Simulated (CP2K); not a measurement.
# NEXAFS of quinoline from linear-response TDDFT, part 2 of 3

Aim: the absorption lines of gas-phase quinoline (C K edge), atom by atom, and how they depend on functional, basis and the core-level correction.

CP2K 2026.2; core excitations of quinoline by linear-response TDDFT with core-valence separation.

So far. Step 2 (Relaxing the start structure): The optimisation converged. Bond lengths (Å): C1–C2 1.417, C1–C10 1.380, C2–C3 1.380, C3–C4 1.420, C4–N5 1.370, C4–C9 1.436, N5–C6 1.325, C6–C7 1.418, C7–C8 1.378, C8–C9 1.418, C9–C10 1.420, C–H 1.089 to 1.094.

### 4. GW2X correction, C K edge

Level of this step: core excitations by linear-response TDDFT with core-valence separation, all-electron GAPW, PBEh(45%), GW2X correction of the core level (CP2K).

Changed: GW2X switched on. The orbitals of the earlier run with this functional and basis are copied in, so most of the SCF is skipped.

Input file run.inp:

```
&GLOBAL
  PROJECT mol
  RUN_TYPE ENERGY
  PRINT_LEVEL LOW
  PREFERRED_DIAG_LIBRARY SCALAPACK
&END GLOBAL
&FORCE_EVAL
  &DFT
    BASIS_SET_FILE_NAME EMSL_BASIS_SETS
    POTENTIAL_FILE_NAME POTENTIAL
    AUTO_BASIS RI_XAS MEDIUM
    CHARGE 0
    &MGRID
      CUTOFF 300
      REL_CUTOFF 50
      NGRIDS 5
    &END MGRID
    &QS
      METHOD GAPW
    &END QS
    &POISSON
      PERIODIC NONE
      PSOLVER WAVELET
    &END POISSON
    &SCF
      SCF_GUESS RESTART
      EPS_SCF 1.0E-07
      MAX_SCF 60
    &END SCF
    &XC
      &XC_FUNCTIONAL
        &HYB_GGA_XC_PBEH
          _BETA 0.45
        &END HYB_GGA_XC_PBEH
      &END XC_FUNCTIONAL
      &HF
        FRACTION 0.45
        &MEMORY
          MAX_MEMORY 6000
        &END MEMORY
      &END HF
    &END XC
    &XAS_TDP
      &DONOR_STATES
        DEFINE_EXCITED BY_INDEX
        ATOM_LIST 1 2 3 4 6 7
        STATE_TYPES 1s 1s 1s 1s 1s 1s
        N_SEARCH 10
        LOCALIZE
      &END DONOR_STATES
      TAMM_DANCOFF T
      N_EXCITED 30
      GRID C 150 200
      &KERNEL
        RI_REGION 3
        &XC_FUNCTIONAL
          &HYB_GGA_XC_PBEH
            _BETA 0.45
          &END HYB_GGA_XC_PBEH
        &END XC_FUNCTIONAL
        &EXACT_EXCHANGE
          FRACTION 0.45
        &END EXACT_EXCHANGE
      &END KERNEL
      &GW2X
      &END GW2X
    &END XAS_TDP
    &LOCALIZE
    &END LOCALIZE
  &END DFT
  &SUBSYS
    &CELL
      ABC 16 16 16
      PERIODIC NONE
    &END CELL
    &TOPOLOGY
      &CENTER_COORDINATES
      &END CENTER_COORDINATES
    &END TOPOLOGY
    &COORD
      C     2.095093    1.181612   -0.227648
      C     2.455916   -0.070907    0.329264
      C     1.493259   -1.021666    0.601277
      C     0.125442   -0.759436    0.326044
      N    -0.794829   -1.735034    0.607800
      C    -2.065769   -1.469180    0.342644
      C    -2.531106   -0.248060   -0.208635
      C    -1.615931    0.741974   -0.494702
      C    -0.240885    0.511254   -0.234809
      C     0.773476    1.468321   -0.503133
      H     2.869142    1.919212   -0.438969
      H     3.503941   -0.281773    0.542793
      H     1.746358   -1.992249    1.026835
      H    -2.780254   -2.264194    0.575224
      H    -3.595361   -0.109378   -0.395284
      H    -1.930747    1.697762   -0.916949
      H     0.492255    2.431741   -0.931752
    &END COORD
    &KIND C
      BASIS_SET aug-cc-pVDZ
      POTENTIAL ALL
    &END KIND
    &KIND N
      BASIS_SET aug-cc-pVDZ
      POTENTIAL ALL
    &END KIND
    &KIND H
      BASIS_SET aug-cc-pVDZ
      POTENTIAL ALL
    &END KIND
  &END SUBSYS
&END FORCE_EVAL
```

The run is started by

```console
OMP_NUM_THREADS=2 cp2k.psmp -i run.inp -o run.out
```

Numbers of over 12 decimals in the logs are rounded to 6 here.

The program printed:

```text
 [... SCF ...]
 Total energy:                                              -401.536435
 [...]
  # Start of calculations for donor state of type 1s for atom   4 of kind C
    The following localized MO(s) have been associated with the donor state(s)
    based on the overlap with the components of a minimal STO basis:
                                             Spin   MO index     overlap(sum)
                                                1          3          0.96778
    The next best overlap for spin 1 is 0.00000 for MO with index    1
    Mulliken population analysis retricted to the associated MO(s) yields:
                                                  Spin  MO index     charge
                                                     1         3      0.965
    - GW2X correction for donor MO with spin  1 and MO index    3:
                             iteration                convergence (eV)
                                     1                       11.262489
                                     2                        2.266970
                                     3                        0.034367
                                     4                        0.000007
      Final GW2X shift for this donor MO (eV):   5.536487
    Calculations done:
    First singlet XAS excitation energy (eV):                287.740860
    Ionization potentials for XPS (GW2X):                    292.658271
  # Start of calculations for donor state of type 1s for atom   7 of kind C
    The following localized MO(s) have been associated with the donor state(s)
    based on the overlap with the components of a minimal STO basis:
                                             Spin   MO index     overlap(sum)
                                                1          6          0.97587
    The next best overlap for spin 1 is 0.00000 for MO with index    1
    Mulliken population analysis retricted to the associated MO(s) yields:
                                                  Spin  MO index     charge
                                                     1         6      0.974
    - GW2X correction for donor MO with spin  1 and MO index    6:
                             iteration                convergence (eV)
[...]
Final GW2X shift for this donor MO (eV):   5.697004
    Calculations done:
    First singlet XAS excitation energy (eV):                286.901917
    Ionization potentials for XPS (GW2X):                    292.084038
  # Computing the RI 3-center Exchange integrals for batch    2(/   3) of 2 atoms of kind: C
  # Start of calculations for donor state of type 1s for atom   3 of kind C
    The following localized MO(s) have been associated with the donor state(s)
    based on the overlap with the components of a minimal STO basis:
                                             Spin   MO index     overlap(sum)
[...]
The following localized MO(s) have been associated with the donor state(s)
    based on the overlap with the components of a minimal STO basis:
                                             Spin   MO index     overlap(sum)
[...]
The next best overlap for spin 1 is 0.00000 for MO with index    1
    Mulliken population analysis retricted to the associated MO(s) yields:
                                                  Spin  MO index     charge
[...]
- GW2X correction for donor MO with spin  1 and MO index    2:
                             iteration                convergence (eV)
[...]
Final GW2X shift for this donor MO (eV):   5.667078
    Calculations done:
    First singlet XAS excitation energy (eV):                287.169152
    Ionization potentials for XPS (GW2X):                    292.800637
  # Computing the RI 3-center Exchange integrals for batch    3(/   3) of 2 atoms of kind: C
  # Start of calculations for donor state of type 1s for atom   1 of kind C
    The following localized MO(s) have been associated with the donor state(s)
    based on the overlap with the components of a minimal STO basis:
                                             Spin   MO index     overlap(sum)
[...]
The next best overlap for spin 1 is 0.00000 for MO with index    1
    Mulliken population analysis retricted to the associated MO(s) yields:
                                                  Spin  MO index     charge
[...]
- GW2X correction for donor MO with spin  1 and MO index    9:
                             iteration                convergence (eV)
[...]
Final GW2X shift for this donor MO (eV):   5.688517
    Calculations done:
    First singlet XAS excitation energy (eV):                286.953067
    Ionization potentials for XPS (GW2X):                    291.995247
  # Start of calculations for donor state of type 1s for atom   2 of kind C
    The following localized MO(s) have been associated with the donor state(s)
    based on the overlap with the components of a minimal STO basis:
                                             Spin   MO index     overlap(sum)
                                                1          8          0.97623
    The next best overlap for spin 1 is 0.00000 for MO with index    1
    Mulliken population analysis retricted to the associated MO(s) yields:
                                                  Spin  MO index     charge
                                                     1         8      0.974
    - GW2X correction for donor MO with spin  1 and MO index    8:
                             iteration                convergence (eV)
[...]
3                        0.041020
                                     4                        0.000010
      Final GW2X shift for this donor MO (eV):   5.677004
    Calculations done:
    First singlet XAS excitation energy (eV):                286.870883
    Ionization potentials for XPS (GW2X):                    291.990092
  !===========================================================================!
  !     End of TDDFPT driven X-rays absorption spectroscopy calculations      !
  !===========================================================================!
 ENERGY| Total FORCE_EVAL ( QS ) energy [hartree]           -399.368402
```

The job ended after 2.1 min (2 threads of Arm Neoverse V1, shared host; peak memory 6 GiB).

The closing ENERGY line (-399.368 Ha) differs from the SCF total energy (-401.536 Ha); it is printed after the GW2X step and isn't used here.

Against PBEh(45%) in aug-cc-pVDZ, the leading lines move by +5.69 eV (C1, to 286.95), +5.68 eV (C2, to 286.87), +5.69 eV (C3, to 286.55), +5.54 eV (C4, to 287.74), +5.67 eV (C6, to 287.17) and +5.70 eV (C7, to 286.90).

| atom | GW2X shift (eV) | core ionisation energy (eV) | leading line (eV) | term value (eV) |
| --- | --- | --- | --- | --- |
| C1 | 5.69 | 292.00 | 286.95 | 5.05 |
| C2 | 5.68 | 291.99 | 286.87 | 5.12 |
| C3 | 5.68 | 291.81 | 286.55 | 5.26 |
| C4 | 5.54 | 292.66 | 287.74 | 4.92 |
| C6 | 5.67 | 292.80 | 287.17 | 5.63 |
| C7 | 5.70 | 292.08 | 286.90 | 5.18 |

### 5. Another basis, C K edge

Changed: basis from aug-cc-pVDZ to 6-311G**.

Input file run.inp:

```
&GLOBAL
  PROJECT mol
  RUN_TYPE ENERGY
  PRINT_LEVEL LOW
  PREFERRED_DIAG_LIBRARY SCALAPACK
&END GLOBAL
&FORCE_EVAL
  &DFT
    BASIS_SET_FILE_NAME EMSL_BASIS_SETS
    POTENTIAL_FILE_NAME POTENTIAL
    AUTO_BASIS RI_XAS MEDIUM
    CHARGE 0
    &MGRID
      CUTOFF 300
      REL_CUTOFF 50
      NGRIDS 5
    &END MGRID
    &QS
      METHOD GAPW
    &END QS
    &POISSON
      PERIODIC NONE
      PSOLVER WAVELET
    &END POISSON
    &SCF
      SCF_GUESS ATOMIC
      EPS_SCF 1.0E-07
      MAX_SCF 60
    &END SCF
    &XC
      &XC_FUNCTIONAL
        &HYB_GGA_XC_PBEH
          _BETA 0.45
        &END HYB_GGA_XC_PBEH
      &END XC_FUNCTIONAL
      &HF
        FRACTION 0.45
        &MEMORY
          MAX_MEMORY 6000
        &END MEMORY
      &END HF
    &END XC
    &XAS_TDP
      &DONOR_STATES
        DEFINE_EXCITED BY_INDEX
        ATOM_LIST 1 2 3 4 6 7
        STATE_TYPES 1s 1s 1s 1s 1s 1s
        N_SEARCH 10
        LOCALIZE
      &END DONOR_STATES
      TAMM_DANCOFF T
      N_EXCITED 30
      GRID C 150 200
      &KERNEL
        RI_REGION 3
        &XC_FUNCTIONAL
          &HYB_GGA_XC_PBEH
            _BETA 0.45
          &END HYB_GGA_XC_PBEH
        &END XC_FUNCTIONAL
        &EXACT_EXCHANGE
          FRACTION 0.45
        &END EXACT_EXCHANGE
      &END KERNEL
    &END XAS_TDP
    &LOCALIZE
    &END LOCALIZE
  &END DFT
  &SUBSYS
    &CELL
      ABC 16 16 16
      PERIODIC NONE
    &END CELL
    &TOPOLOGY
      &CENTER_COORDINATES
      &END CENTER_COORDINATES
    &END TOPOLOGY
    &COORD
      C     2.095093    1.181612   -0.227648
      C     2.455916   -0.070907    0.329264
      C     1.493259   -1.021666    0.601277
      C     0.125442   -0.759436    0.326044
      N    -0.794829   -1.735034    0.607800
      C    -2.065769   -1.469180    0.342644
      C    -2.531106   -0.248060   -0.208635
      C    -1.615931    0.741974   -0.494702
      C    -0.240885    0.511254   -0.234809
      C     0.773476    1.468321   -0.503133
      H     2.869142    1.919212   -0.438969
      H     3.503941   -0.281773    0.542793
      H     1.746358   -1.992249    1.026835
      H    -2.780254   -2.264194    0.575224
      H    -3.595361   -0.109378   -0.395284
      H    -1.930747    1.697762   -0.916949
      H     0.492255    2.431741   -0.931752
    &END COORD
    &KIND C
      BASIS_SET 6-311G**
      POTENTIAL ALL
    &END KIND
    &KIND N
      BASIS_SET 6-311G**
      POTENTIAL ALL
    &END KIND
    &KIND H
      BASIS_SET 6-311G**
      POTENTIAL ALL
    &END KIND
  &END SUBSYS
&END FORCE_EVAL
```

The program printed:

```text
 [... SCF ...]
 Total energy:                                              -401.570398
 [...]
  # Start of calculations for donor state of type 1s for atom   4 of kind C
    The following localized MO(s) have been associated with the donor state(s)
    based on the overlap with the components of a minimal STO basis:
                                             Spin   MO index     overlap(sum)
                                                1          2          0.99869
[...]
Mulliken population analysis retricted to the associated MO(s) yields:
                                                  Spin  MO index     charge
                                                     1         9      1.000
    Calculations done:
    First singlet XAS excitation energy (eV):                280.942296
  !===========================================================================!
  !     End of TDDFPT driven X-rays absorption spectroscopy calculations      !
  !===========================================================================!
 ENERGY| Total FORCE_EVAL ( QS ) energy [hartree]           -401.570398
```

Elapsed: 2.2 min, on 2 threads; peak memory 3 GiB; 3.7 min of CPU time.

Against PBEh(45%) in aug-cc-pVDZ, the leading lines move by -0.25 eV (C1, to 281.01), -0.25 eV (C2, to 280.94), -0.19 eV (C3, to 280.67), -0.15 eV (C4, to 282.05), -0.26 eV (C6, to 281.24) and -0.24 eV (C7, to 280.96).

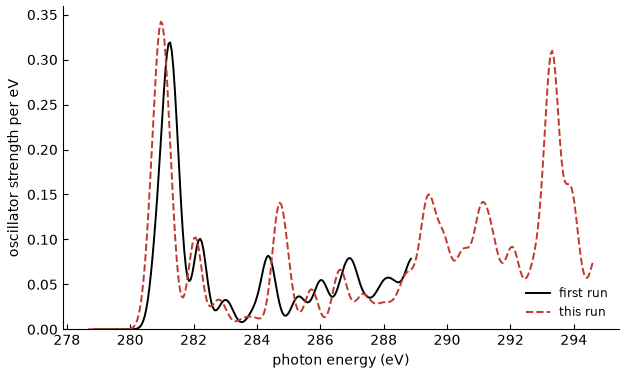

This run beside the first.

### 6. Scalar relativity, C K edge

Changed: relativity from none to ZORA.

Input file run.inp:

```
&GLOBAL
  PROJECT mol
  RUN_TYPE ENERGY
  PRINT_LEVEL LOW
  PREFERRED_DIAG_LIBRARY SCALAPACK
&END GLOBAL
&FORCE_EVAL
  &DFT
    BASIS_SET_FILE_NAME EMSL_BASIS_SETS
    POTENTIAL_FILE_NAME POTENTIAL
    AUTO_BASIS RI_XAS MEDIUM
    CHARGE 0
    &MGRID
      CUTOFF 300
      REL_CUTOFF 50
      NGRIDS 5
    &END MGRID
    &QS
      METHOD GAPW
    &END QS
    &POISSON
      PERIODIC NONE
      PSOLVER WAVELET
    &END POISSON
    &SCF
      SCF_GUESS ATOMIC
      EPS_SCF 1.0E-07
      MAX_SCF 60
    &END SCF
    &RELATIVISTIC
      METHOD ZORA
      ZORA_TYPE MP
      TRANSFORMATION ATOM
    &END RELATIVISTIC
    &XC
      &XC_FUNCTIONAL
        &HYB_GGA_XC_PBEH
          _BETA 0.45
        &END HYB_GGA_XC_PBEH
      &END XC_FUNCTIONAL
      &HF
        FRACTION 0.45
        &MEMORY
          MAX_MEMORY 6000
        &END MEMORY
      &END HF
    &END XC
    &XAS_TDP
      &DONOR_STATES
        DEFINE_EXCITED BY_INDEX
        ATOM_LIST 1 2 3 4 6 7
        STATE_TYPES 1s 1s 1s 1s 1s 1s
        N_SEARCH 10
        LOCALIZE
      &END DONOR_STATES
      TAMM_DANCOFF T
      N_EXCITED 30
      GRID C 150 200
      &KERNEL
        RI_REGION 3
        &XC_FUNCTIONAL
          &HYB_GGA_XC_PBEH
            _BETA 0.45
          &END HYB_GGA_XC_PBEH
        &END XC_FUNCTIONAL
        &EXACT_EXCHANGE
          FRACTION 0.45
        &END EXACT_EXCHANGE
      &END KERNEL
    &END XAS_TDP
    &LOCALIZE
    &END LOCALIZE
  &END DFT
  &SUBSYS
    &CELL
      ABC 16 16 16
      PERIODIC NONE
    &END CELL
    &TOPOLOGY
      &CENTER_COORDINATES
      &END CENTER_COORDINATES
    &END TOPOLOGY
    &COORD
      C     2.095093    1.181612   -0.227648
      C     2.455916   -0.070907    0.329264
      C     1.493259   -1.021666    0.601277
      C     0.125442   -0.759436    0.326044
      N    -0.794829   -1.735034    0.607800
      C    -2.065769   -1.469180    0.342644
      C    -2.531106   -0.248060   -0.208635
      C    -1.615931    0.741974   -0.494702
      C    -0.240885    0.511254   -0.234809
      C     0.773476    1.468321   -0.503133
      H     2.869142    1.919212   -0.438969
      H     3.503941   -0.281773    0.542793
      H     1.746358   -1.992249    1.026835
      H    -2.780254   -2.264194    0.575224
      H    -3.595361   -0.109378   -0.395284
      H    -1.930747    1.697762   -0.916949
      H     0.492255    2.431741   -0.931752
    &END COORD
    &KIND C
      BASIS_SET aug-cc-pVDZ
      POTENTIAL ALL
    &END KIND
    &KIND N
      BASIS_SET aug-cc-pVDZ
      POTENTIAL ALL
    &END KIND
    &KIND H
      BASIS_SET aug-cc-pVDZ
      POTENTIAL ALL
    &END KIND
  &END SUBSYS
&END FORCE_EVAL
```

The program printed:

```text
 [... SCF ...]
 Total energy:                                              -401.765627
 [...]
  # Start of calculations for donor state of type 1s for atom   4 of kind C
    The following localized MO(s) have been associated with the donor state(s)
    based on the overlap with the components of a minimal STO basis:
                                             Spin   MO index     overlap(sum)
                                                1          3          0.93814
[...]
Mulliken population analysis retricted to the associated MO(s) yields:
                                                  Spin  MO index     charge
                                                     1         8      0.956
    Calculations done:
    First singlet XAS excitation energy (eV):                281.389542
  !===========================================================================!
  !     End of TDDFPT driven X-rays absorption spectroscopy calculations      !
  !===========================================================================!
 ENERGY| Total FORCE_EVAL ( QS ) energy [hartree]           -401.765627
```

Run time: 6 min. Hardware: 2 threads; peak memory 5.5 GiB.

(Part 2 of 3 ends here.)

[Banner, clock and machine lines of the logs are left out without a mark of their own.]

[Logs are printed without paths, hosts, clocks, repeated set-up lines and the standing remarks that a program may print on its own settings, such as how far it seeks lower states.]

[Hosts, paths, dates, database ids (printed as entryN), source tags and the programs' standing remarks are cut or masked in the printed files.]
